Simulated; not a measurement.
# Si on the B site in BN: how the atoms around it move

Si on the B site in BN, a crystal with space group F4̄3m: charge state +1, in a supercell of 128 atoms. The atoms were relaxed with r²SCAN.

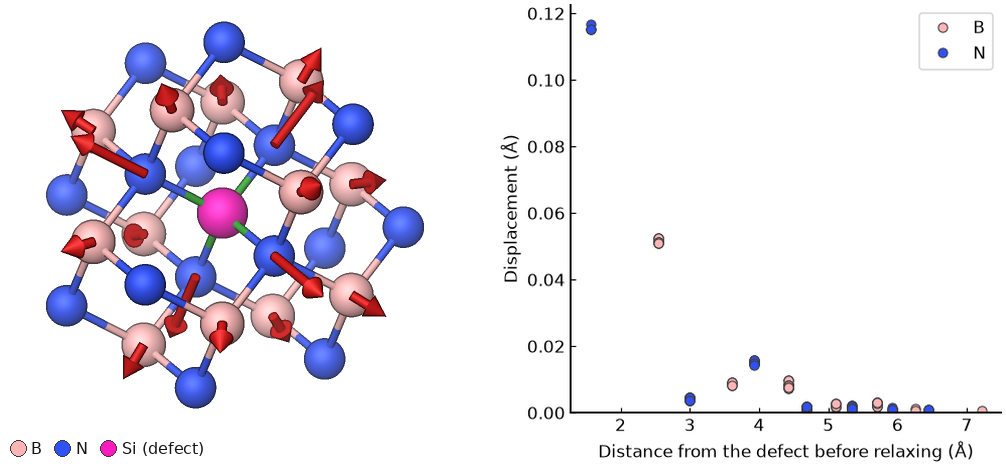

Left: the surroundings of the defect before relaxing, with arrows 13 times as long as the displacements. Right: how far each other atom moves.

The nearest neighbours of the Si atom are four N. Their distance from it grows from 1.56 to 1.68 Å on average. The largest displacement of another atom is 0.12 Å; beyond 5.1 Å, half the shortest distance between a defect and its periodic image, no atom moves by more than 0.01 Å.

Cost of the run (relaxation of atoms, r2SCAN, SiB63N64, 128 atoms, charge +1, k-mesh 1×1×1, cutoff 500 eV): 93 s of wall time on 8 threads of Arm Neoverse V2, shared host.
